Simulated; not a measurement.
# Electron bands of MoS₂

Two layers of MoS₂, with a = 3.152 Å in the plane. The bands below were computed with PBE (a plane-wave cutoff of 420 eV and 9 × 9 × 1 k-points). Dots are the computed points. Zero is the top of the valence band.

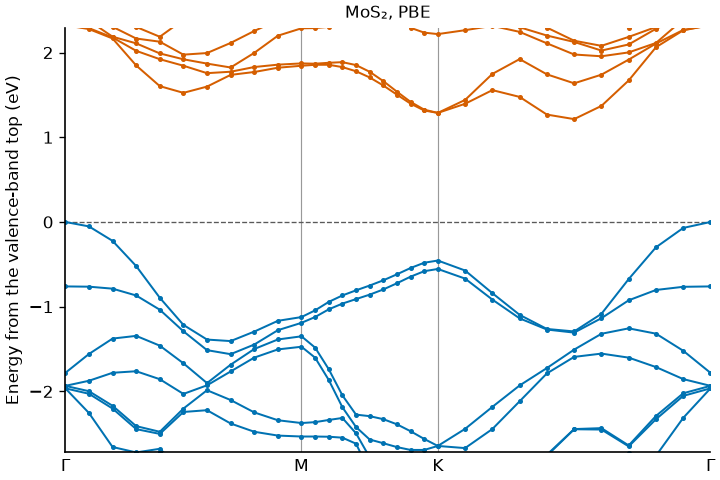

On the lines shown, the highest filled state is at Γ, the lowest empty one between Γ and K (about 50 % of the way from Γ). That makes an indirect gap of 1.21 eV. Vertical transitions start at 1.74 eV, at K. Gaps from PBE tend to fall short of measured ones, often by a third or more. Spin–orbit coupling isn't included.

| point | highest filled (eV) | lowest empty (eV) | difference (eV) |
| --- | --- | --- | --- |
| Γ | 0.00 | 2.32 | 2.32 |
| M | −1.12 | 1.84 | 2.97 |
| K | −0.46 | 1.29 | 1.74 |

Some of these levels lie outside the frame of the plot.

The run (SCF and bands, PBE, MoS2, 6 atoms, k-mesh 9×9×1, cutoff 420 eV) took 4.2 s on 4 threads of Arm Neoverse V2, shared host.
